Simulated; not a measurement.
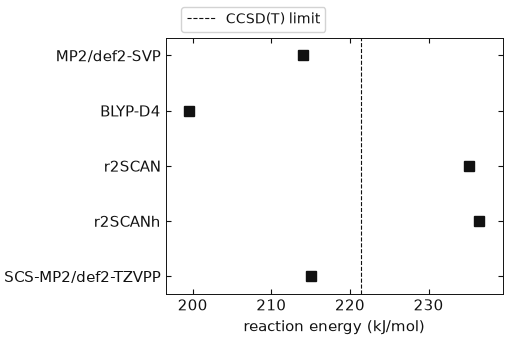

Electronic reaction energy of SnSiH₅F (F[SiH2][SnH3]) → SiHF (F[SiH]) [singlet] + SnH₄ ([SnH4]) (SMILES in brackets) at several levels (functionals in def2-TZVPP unless a basis is named), isolated molecules at PBE0-D4 triple-zeta geometries, minima by their frequencies, no zero-point or thermal terms. The line is frozen-core CCSD(T) at the basis limit (MP2 extrapolated from triple and quadruple zeta, plus CCSD(T) less MP2 in a smaller set). No dispersion term is added to r2SCAN and r2SCANh. The distance of MP2/def2-SVP and SCS-MP2/def2-TZVPP to the limit includes basis error. Core potentials past Kr. The limit lies 12.0 kJ/mol from CCSD(T)/def2-TZVPP, so the line itself is uncertain by a part of that.

What range do the values span, the line included?

From 199.5 kJ/mol (BLYP-D4) to 236.5 kJ/mol (r2SCANh).

Give the values.

```
             level  kJ/mol  less CCSD(T) limit
      MP2/def2-SVP   214.1                −7.4
           BLYP-D4   199.5               −21.9
            r2SCAN   235.1                13.7
           r2SCANh   236.5                15.0
SCS-MP2/def2-TZVPP   215.0                −6.5
     CCSD(T) limit   221.5                 0.0
```

Note: outer-core shells are correlated without core-valence functions, which makes the correlated values less sure; spin-orbit coupling is left out, and with Sn it can shift these values.
